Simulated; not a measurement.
# Band structure of 1T-PdTe₂ monolayer in an electric field

1T-PdTe₂ monolayer; a = 3.962 Å in the plane. A PBE calculation by the program (a plane-wave cutoff of 420 eV and 12 × 12 × 1 k-points). The field stands at right angles to the layer. Each panel has its zero at its own valence-band top.

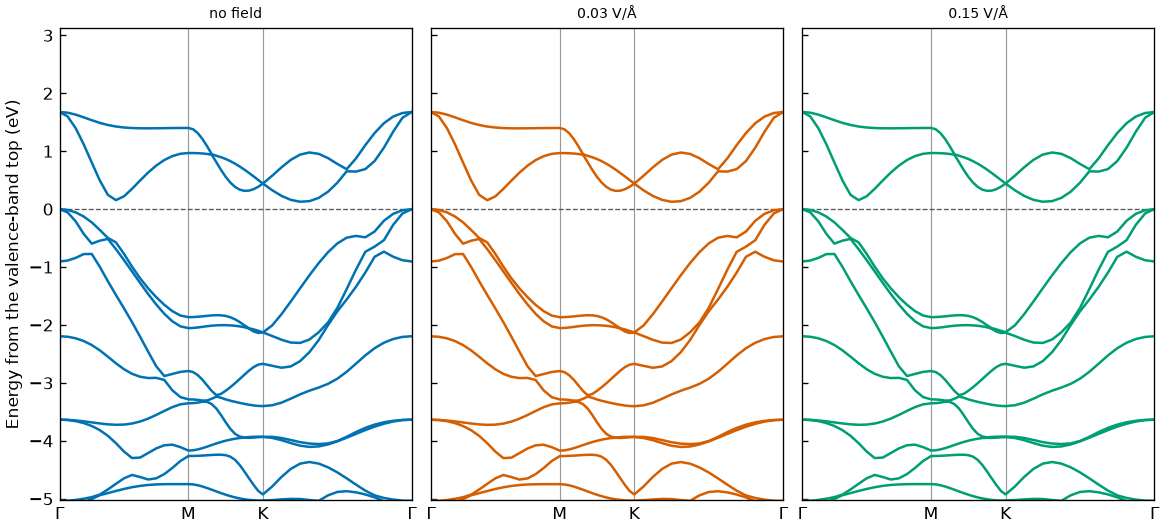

| field | gap on the path (eV) | smallest vertical gap (eV) | valence top | conduction bottom |
| --- | --- | --- | --- | --- |
| no field | 0.13 | 0.73 | Γ | between K and Γ (about 25 % of the way from K) |
| 0.03 V/Å | 0.13 | 0.73 | Γ | between K and Γ (about 25 % of the way from K) |
| 0.15 V/Å | 0.13 | 0.73 | Γ | between K and Γ (about 25 % of the way from K) |

The gap on this path changes by less than 0.01 eV. Spin–orbit coupling is left out.

Run times and hardware (PBE-D3(BJ), Te2Pd, 3 atoms, k-mesh 12×12×1, cutoff 420 eV), all on 2 threads of Intel Xeon Platinum 8375C at 2.90GHz (Ice Lake), shared host:

| run | wall time |
| --- | --- |
| SCF, bands and DOS | 28 s |
| SCF and bands | 19 s |
| SCF and bands (altered settings) | 24 s |
